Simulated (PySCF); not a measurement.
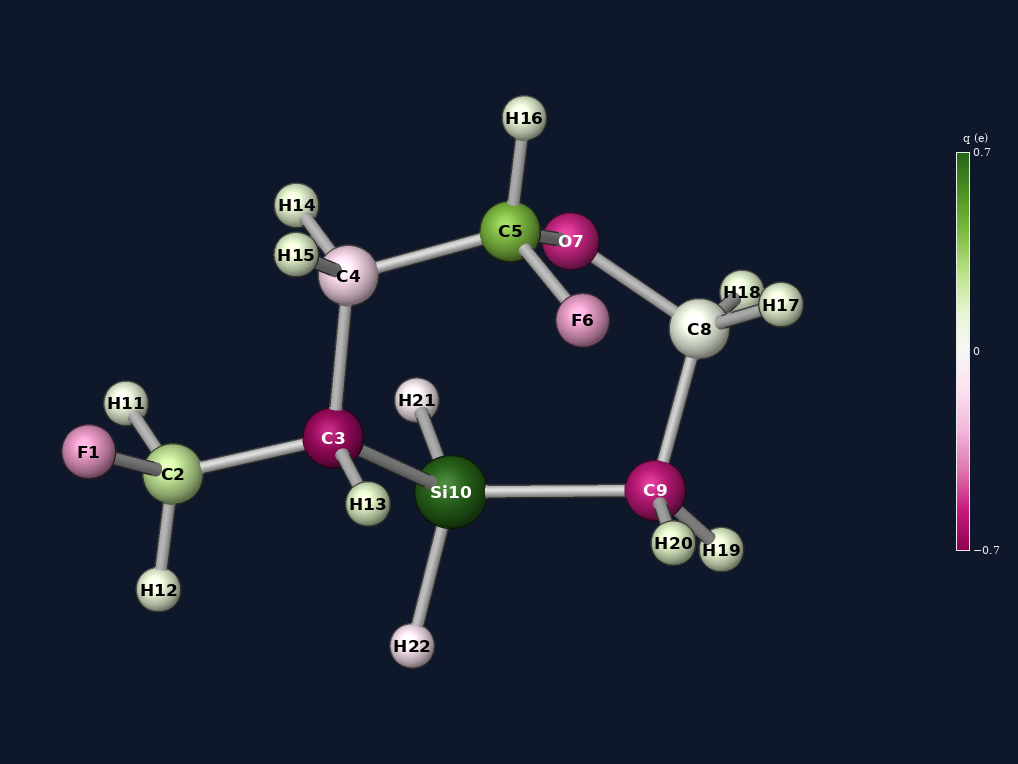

Atoms are coloured by their Mulliken charges. The geometry was computed by an optimisation with GFN2-xTB. No frequency run is at hand to confirm it as a minimum. Method: PBE0/pcSseg-1, gas phase (PySCF 2.14.0).

Which atom carries the highest charge (most positive or least negative)?

Si10 (0.70 e).

And the lowest?

C3 (−0.65 e).

List the Mulliken charges.

| atom | value (e) |
| --- | --- |
| F1 | −0.35 |
| C2 | 0.25 |
| C3 | −0.65 |
| C4 | −0.15 |
| C5 | 0.42 |
| F6 | −0.33 |
| O7 | −0.55 |
| C8 | 0.07 |
| C9 | −0.57 |
| Si10 | 0.70 |
| H11 | 0.10 |
| H12 | 0.11 |
| H13 | 0.16 |
| H14 | 0.13 |
| H15 | 0.15 |
| H16 | 0.11 |
| H17 | 0.13 |
| H18 | 0.13 |
| H19 | 0.14 |
| H20 | 0.16 |
| H21 | −0.06 |
| H22 | −0.10 |

Mulliken values depend strongly on the basis set and can even reverse the polarity of a bond. The geometry is semi-empirical. Around Si such bond lengths and angles can be off by a tenth of an ångström or more and by several degrees, and values that hang on the shape move with them.

Timing: the PBE0/pcSseg-1 NMR shielding run behind this (22 atoms in its input) took 2.6 min (wall time) on one thread of Intel Xeon at 2.5 GHz, with a peak memory of 1.1 GiB. The host was shared with other jobs, which can slow a run.
